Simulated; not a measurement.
## Ga2AsP: single-point calculation (part 1 of 3)

Ga2AsP (R-3m, 4 atoms in the cell), computed with DFT, cam_b3lyp, plane waves, PAW, no spin polarisation.

The structure was built on a prototype by a generator; it need not be a known phase. The geometry comes from this level: r2SCAN. It belongs to a series of runs on one base structure; here: hamiltonian.xc = cam_b3lyp. Figures and captions count atoms from 1; the log counts them from 0 in places.

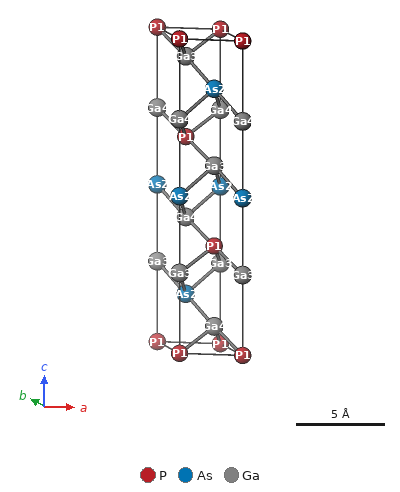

Figure 1. The input geometry (ball-and-stick view of the cell 3 times as large as that of the calculation, set on its symmetry axes, seen at an oblique angle; atoms are numbered from 1 in the order of the input). An atom can appear more than once, as a periodic image. Near neighbours in the periodic cell (some may lie outside the picture): P has 6 Ga at 2.55 Å; As has 6 Ga at 2.67 Å; Ga has 3 As at 2.67 Å and 3 P at 2.55 Å.

Input
```yaml
crystal:
  lattice:
    - [1.8336328587, 1.0586484246, 6.1219575958]
    - [-1.8336328587, 1.0586484246, 6.1219575958]
    - [0.0, -2.1172968491, 6.1219575958]
  atoms:
    - { symbol: P, position: [1.0, 0.0, 0.0] }
    - { symbol: As, position: [0.5, 0.5, 0.5] }
    - { symbol: Ga, position: [0.2556345104, 0.2556345104, 0.2556345104] }
    - { symbol: Ga, position: [0.7443654896, 0.7443654896, 0.7443654896] }
kpoints:
  mp_grid: { grid: [4, 4, 4] }
hamiltonian:
  xc: cam_b3lyp
scf:
  occupations: { method: fermi_dirac, width: 0.02 }
  n_extra_bands: 5
output:
  forces: true
  stress: true
  eigenvalues: true
```

Machine: 4 threads of Arm Neoverse N1, 112 GiB of memory available, shared host.

Command:
```bash
dft run input.yaml --threads 4 --pin off --max-ram 3686MiB --backend cpu --events-out ev --progress --plain --runs-dir out
```

The program's output
```
Warning: output.stress: scf.convergence.dr2_threshold = 1e-7 eV (the SCF's general default) is looser than the 4e-10 eV advised for a printed stress (1e-10 eV for each atom of the cell: 4). What an SCF threshold leaves in a stress goes as its square root, and in the free energy as the threshold itself, and one threshold admits the most on a small cell: of the crystals measured, under no hybrid functional and no lock of the moments, on runs that ended without the residual-converged pass, on stresses that held no estimate of that error, the worst erred by over 100 MPa in a component at 1e-7 eV an atom and by under 5 at 1e-10. Set scf.convergence.dr2_threshold to 4e-10 eV or tighter. The threshold is an SCF's pass mark: one that does not reach it within its budget of iterations ends unconverged, or closes short of it on a stop that the run arms, and scf.convergence.dr2_threshold's page says what that costs each kind of run
Warning: output.stress: scf.exx.energy_threshold = 1e-6 eV is looser than the 4e-8 eV advised for a stress under a hybrid functional (1e-8 eV for each atom of the cell: 4). Every SCF of the exchange loop can meet its threshold on dr2 while the loop round them stops early: no threshold on dr2 bounds what that leaves in the stress. Set scf.exx.energy_threshold to 4e-8 eV or tighter. The threshold is the loop's pass mark: a loop that does not reach it within its budget of cycles ends unconverged, and scf.exx.energy_threshold's page has the law
basis.fft_grid_basis auto: the FFT boxes are laid along the combinations [[1, 0, -1], [0, 1, -1], [0, 0, 1]] of the cell's own vectors, 3.667, 3.667 and 6.478 Å long. The dense box has 25×25×45 points. Along the cell's own vectors, as sized, it would have 45×45×45, 3.24 times as many. Of the 12 symmetry operations that the crystal satisfies within crystal.symmetry.tolerance (time reversal apart; of a slab, those that keep its plane) the dense box along the cell's own vectors carries 12, and the one as laid loses 8 of those. basis.fft_grid_basis: typed keeps the cell's own vectors: state it where this run's energies or levels are differenced outside the engine with another run's, or held beside a run that keeps those vectors.
scf.n_extra_bands = 5 over 23 filled bands (N_el = 46.0): the run solves 28 bands
Engine: dft, aarch64-unknown-linux-gnu
Pseudopotentials: kind: paw
Pseudopotential: P, paw, valence charge 5, recommended cutoff 420 eV (normal), P.paw
Pseudopotential: As, paw, valence charge 15, recommended cutoff 420 eV (normal), As.paw
Pseudopotential: Ga, paw, valence charge 13, recommended cutoff 420 eV (normal), Ga.paw
Functional definition: CAM-B3LYP
  parameter alpha = 0.19
  parameter beta = 0.46
  parameter omega = 0.33/bohr
  parameter ac = 0.81
  exchange = (1 - alpha - beta)*b88_x + beta*b88_x_sr(omega) + alpha*exact_x + beta*exact_x_lr(omega)
  correlation = (1 - ac)*vwn5_c + ac*lyp_c
Crystal: 4 atoms, lattice volume = 71.303 Å³
Basis set: ecut = 420 eV, 1413 PW (Γ), FFT grids on a1−a3, a2−a3, a3, exchange–correlation on 50×50×90 points (8 copies of the dense FFT grid, shifted against one another)
Bands: 28, of which v1, the nominal top of the filled ones, is band 23 counted from 1 (22 counted from 0)
Symmetry: 12 space group operations
Space group: R-3m (ITA 166), of the structure as read, at distance tolerance 4.1e-5 Å
k-points: 13 of 64
Non-local potential: P, projectors of the file, l = 0: 2, l = 1: 2, l = 2: 2
Non-local potential: As, projectors of the file, l = 0: 2, l = 1: 2, l = 2: 3, l = 3: 1
Non-local potential: Ga, projectors of the file, l = 0: 2, l = 1: 2, l = 2: 3, l = 3: 1
PAW form: soft (Blöchl's): semilocal exchange-correlation on the pseudo side does not see the compensation charge
PAW frozen core: P, regenerated for the run's functional, and the local potential with it (the file was generated under x = pbe(κ = 0.804, μ = 0.2195149727645171), c = pbe(β = 0.06672455060314922))
PAW frozen core: As, regenerated for the run's functional, and the local potential with it (the file was generated under x = pbe(κ = 0.804, μ = 0.2195149727645171), c = pbe(β = 0.06672455060314922))
PAW frozen core: Ga, regenerated for the run's functional, and the local potential with it (the file was generated under x = pbe(κ = 0.804, μ = 0.2195149727645171), c = pbe(β = 0.06672455060314922))
PAW one-centre angular grid: P, 110 points (default); XC on 64 Gauss nodes
PAW one-centre angular grid: As, 590 points (default); XC on 64 Gauss nodes
PAW one-centre angular grid: Ga, 590 points (default); XC on 64 Gauss nodes
Initial density: superposition of atomic densities (neutral atoms: chi_scale 0, normalization atom), corrected by the library's trained network
Initial wavefunctions: pseudopotential atomic-orbital guess
Functional: x = b88, c = 0.19 vwn5 + 0.81 lyp, warm-up for x = b88 + 0.19 (exact − b88) at short range (ω = 0.6236096211265042 Å⁻¹) + 0.65 (exact − b88) at long range (ω = 0.6236096211265042 Å⁻¹), c = 0.19 vwn5 + 0.81 lyp
SCF iter   1: F=—  HF=-13234.535902 eV  |F-HF|=—  |Δ(HF+E_count)|=         —  Δρ=1.01e-2  dr2=1.72e-1  ethr=1.77e-3  ⟨swp⟩=6.5  Hψ=1457  notcnv=0
preconditioner: auto → none  [insulator: Δε(μ)=0.075 eV  Ē_g=14.260 eV  σ=0.020 eV  W_gap=0.59  n_scr=22 (ndim 8)  ℏωp=26.4 eV  f_vac=0.000  D(μ)=3.05/eV (n_scr^D=28)]
iter 2 solved again at ethr=2.66e-5 eV; its pass at ethr=3.75e-4 eV (dr2=1.22e-2 eV) is discarded
SCF iter   2: F=—  HF=-13234.498305 eV  |F-HF|=—  |Δ(HF+E_count)|=   3.76e-2  Δρ=4.14e-3  dr2=1.20e-2  ethr=2.66e-5  ⟨swp⟩=3.5  Hψ=1612  notcnv=0  defer=2
SCF iter   3: F=—  HF=-13234.495609 eV  |F-HF|=—  |Δ(HF+E_count)|=   2.70e-3  Δρ=1.05e-3  dr2=7.41e-4  ethr=2.60e-5  ⟨swp⟩=3.6  Hψ=863  notcnv=0  defer=4
SCF iter   4: F=—  HF=-13234.495584 eV  |F-HF|=—  |Δ(HF+E_count)|=   2.46e-5  Δρ=3.39e-4  dr2=3.97e-5  ethr=1.61e-6  ⟨swp⟩=4.1  Hψ=856  notcnv=0  defer=3
SCF iter   5: F=—  HF=-13234.495601 eV  |F-HF|=—  |Δ(HF+E_count)|=   1.67e-5  Δρ=8.18e-5  dr2=2.82e-6  ethr=8.63e-8  ⟨swp⟩=4.0  Hψ=1104  notcnv=0
SCF iter   6: F=—  HF=-13234.495597 eV  |F-HF|=—  |Δ(HF+E_count)|=   4.40e-6  Δρ=2.78e-5  dr2=2.54e-7  ethr=6.14e-9  ⟨swp⟩=4.0  Hψ=1075  notcnv=0
SCF iter   7: F=—  HF=-13234.495597 eV  |F-HF|=—  |Δ(HF+E_count)|=   7.15e-8  Δρ=6.77e-6  dr2=4.37e-8  ethr=5.52e-10  ⟨swp⟩=4.0  Hψ=1161  notcnv=0
SCF iter   8: F=—  HF=-13234.495597 eV  |F-HF|=—  |Δ(HF+E_count)|=   5.98e-8  Δρ=3.03e-6  dr2=4.72e-9  ethr=9.49e-11  ⟨swp⟩=4.0  Hψ=895  notcnv=0
SCF iter   9: F=—  HF=-13234.495597 eV  |F-HF|=—  |Δ(HF+E_count)|=   7.65e-9  Δρ=8.10e-7  dr2=3.25e-10  ethr=1.03e-11  ⟨swp⟩=4.0  Hψ=958  notcnv=0
SCF iter  10: F=-13234.495597 eV  HF=-13234.495597 eV  |F-HF|=1.82e-12  |Δ(HF+E_count)|=  3.33e-10  Δρ=1.42e-7  dr2=1.32e-11  ethr=1.00e-12  ⟨swp⟩=4.0  Hψ=1160  notcnv=0
SCF 1 converged in 10 iterations: F = -13234.495597 eV  dr2 = 1.32e-11
  greatest PAW one-centre occupation: 0.999 electrons in one spin orbital (limit 2), on the As atom at site 1 (counted from 0), in its partial waves of l = 2
Initial density: handed on by an earlier stage of this run
Initial wavefunctions: those handed on with the density
Functional: x = b88 + 0.19 (exact − b88) at short range (ω = 0.6236096211265042 Å⁻¹) + 0.65 (exact − b88) at long range (ω = 0.6236096211265042 Å⁻¹), c = 0.19 vwn5 + 0.81 lyp
Exchange kernel: α = 0.1900 at short range, 0.6500 at long range (ω = 0.6236 Å⁻¹), several ranges, Wigner–Seitz truncation, v(0) = 5881.3445 eV·Å³, q-mesh 4×4×4, nearest image of the exchange supercell L = 14.67 Å, pair-density grid 24×24×45, without the augmentation charges, whose exchange is taken in its separable form by FFT convolution over the k-point mesh (the finest that the files' search goes to), smooth part of the exact exchange by density-matrix convolution
Frozen-core exchange: fock
iter 1 solved again at ethr=4.23e-5 eV; its pass at ethr=1.00e-1 eV (dr2=1.95e-2 eV) is discarded
SCF iter   1: F=—  HF=-13213.933222 eV  |F-HF|=—  |Δ(HF+E_count)|=         —  Δρ=1.03e-2  dr2=4.02e-2  ethr=4.23e-5  ⟨swp⟩=4.8  Hψ=2136  notcnv=0
preconditioner: auto → none  [insulator: Δε(μ)=0.571 eV  Ē_g=19.571 eV  σ=0.020 eV  W_gap=0.67  n_scr=22 (ndim 8)  ℏωp=26.4 eV  f_vac=0.000  D(μ)=2.10/eV (n_scr^D=16)]
SCF iter   2: F=—  HF=-13213.920903 eV  |F-HF|=—  |Δ(HF+E_count)|=   1.23e-2  Δρ=3.34e-3  dr2=1.51e-2  ethr=4.23e-5  ⟨swp⟩=3.2  Hψ=965  notcnv=0
SCF iter   3: F=—  HF=-13213.920042 eV  |F-HF|=—  |Δ(HF+E_count)|=   8.61e-4  Δρ=1.48e-3  dr2=1.16e-2  ethr=8.59e-6  ⟨swp⟩=3.1  Hψ=880  notcnv=0
SCF iter   4: F=—  HF=-13213.919970 eV  |F-HF|=—  |Δ(HF+E_count)|=   7.21e-5  Δρ=3.34e-4  dr2=1.09e-2  ethr=1.63e-6  ⟨swp⟩=3.0  Hψ=911  notcnv=0
SCF iter   5: F=—  HF=-13213.919905 eV  |F-HF|=—  |Δ(HF+E_count)|=   6.51e-5  Δρ=1.07e-4  dr2=1.07e-2  ethr=5.20e-7  ⟨swp⟩=3.0  Hψ=715  notcnv=0
SCF iter   6: F=—  HF=-13213.919905 eV  |F-HF|=—  |Δ(HF+E_count)|=   4.96e-7  Δρ=3.50e-5  dr2=1.07e-2  ethr=1.56e-8  ⟨swp⟩=4.0  Hψ=1020  notcnv=0
SCF iter   7: F=-13213.919904 eV  HF=-13213.919904 eV  |F-HF|=1.96e-8  |Δ(HF+E_count)|=   1.88e-7  Δρ=1.06e-5  dr2=3.65e-8  ethr=7.56e-10  ⟨swp⟩=3.8  Hψ=823  notcnv=0
SCF 2 converged in 7 iterations: F = -13213.919904 eV  dr2 = 3.65e-8
  Residual-converged pass: ⟨swp⟩=3.2  Hψ=927  notcnv=0  max |occ|·‖R‖ = 5.6e-6 eV (tolerance 6.7e-6 eV)  dr2=3.11e-8  dr2_onsite=1.68e-8  max |Δocc| = 4.5e-12
hybrid outer 1: dexx = +3.404e-2 eV, tail = 2.55e-2 eV
Exchange kernel: α = 0.1900 at short range, 0.6500 at long range (ω = 0.6236 Å⁻¹), several ranges, Wigner–Seitz truncation, v(0) = 5881.3445 eV·Å³, q-mesh 4×4×4, nearest image of the exchange supercell L = 14.67 Å, pair-density grid 24×24×45, without the augmentation charges, whose exchange is taken in its separable form by FFT convolution over the k-point mesh (the finest that the files' search goes to), smooth part of the exact exchange by density-matrix convolution
Frozen-core exchange: fock
SCF iter   1: F=—  HF=-13213.962820 eV  |F-HF|=—  |Δ(HF+E_count)|=         —  Δρ=1.88e-3  dr2=2.74e-3  ethr=2.77e-4  ⟨swp⟩=3.1  Hψ=754  notcnv=0
preconditioner: auto → none  [insulator: Δε(μ)=0.491 eV  Ē_g=19.534 eV  σ=0.020 eV  W_gap=0.67  n_scr=22 (ndim 8)  ℏωp=26.4 eV  f_vac=0.000  D(μ)=2.09/eV (n_scr^D=16)]
SCF iter   2: F=—  HF=-13213.962645 eV  |F-HF|=—  |Δ(HF+E_count)|=   1.75e-4  Δρ=4.75e-4  dr2=1.21e-3  ethr=3.20e-6  ⟨swp⟩=4.0  Hψ=1058  notcnv=0
SCF iter   3: F=—  HF=-13213.962625 eV  |F-HF|=—  |Δ(HF+E_count)|=   2.01e-5  Δρ=1.21e-4  dr2=1.12e-3  ethr=2.30e-7  ⟨swp⟩=3.9  Hψ=792  notcnv=0
SCF iter   4: F=—  HF=-13213.962623 eV  |F-HF|=—  |Δ(HF+E_count)|=   2.60e-6  Δρ=4.05e-5  dr2=1.10e-3  ethr=2.13e-8  ⟨swp⟩=3.2  Hψ=765  notcnv=0
SCF iter   5: F=—  HF=-13213.962622 eV  |F-HF|=—  |Δ(HF+E_count)|=   2.71e-7  Δρ=1.39e-5  dr2=1.10e-3  ethr=3.30e-9  ⟨swp⟩=3.5  Hψ=874  notcnv=0
SCF iter   6: F=—  HF=-13213.966091 eV  |F-HF|=—  |Δ(HF+E_count)|=   3.47e-3  Δρ=6.12e-4  dr2=3.73e-4  ethr=2.27e-10  ⟨swp⟩=6.3  Hψ=1760  notcnv=0
SCF iter   7: F=-13213.966003 eV  HF=-13213.966043 eV  |F-HF|=4.01e-5  |Δ(HF+E_count)|=   4.80e-5  Δρ=3.57e-4  dr2=2.28e-4  ethr=2.27e-10  ⟨swp⟩=5.0  Hψ=1419  notcnv=0
SCF 3 stopped early in 7 iterations: F = -13213.966003 eV  dr2 = 2.28e-4
  Residual-converged pass: ⟨swp⟩=2.0  Hψ=567  notcnv=0  max |occ|·‖R‖ = 6.2e-6 eV (tolerance 6.7e-6 eV)  dr2=2.28e-4  dr2_onsite=7.59e-6  max |Δocc| = 1.1e-15
hybrid outer 2: dexx = +4.629e-3 eV, tail = 2.60e-3 eV, Δε = 1.12e-1 eV (about 1.86e-2 eV left of the loop's levels), ΔF = 4.26e-2 eV/Å (tail 2.56e-2)
Exchange kernel: α = 0.1900 at short range, 0.6500 at long range (ω = 0.6236 Å⁻¹), several ranges, Wigner–Seitz truncation, v(0) = 5881.3445 eV·Å³, q-mesh 4×4×4, nearest image of the exchange supercell L = 14.67 Å, pair-density grid 24×24×45, without the augmentation charges, whose exchange is taken in its separable form by FFT convolution over the k-point mesh (the finest that the files' search goes to), smooth part of the exact exchange by density-matrix convolution
Frozen-core exchange: fock
```

Cost: the run behind this (4 atoms in its input) took 62 s of wall time on 4 threads of Arm Neoverse N1. The machine was shared, and the program was a development build.
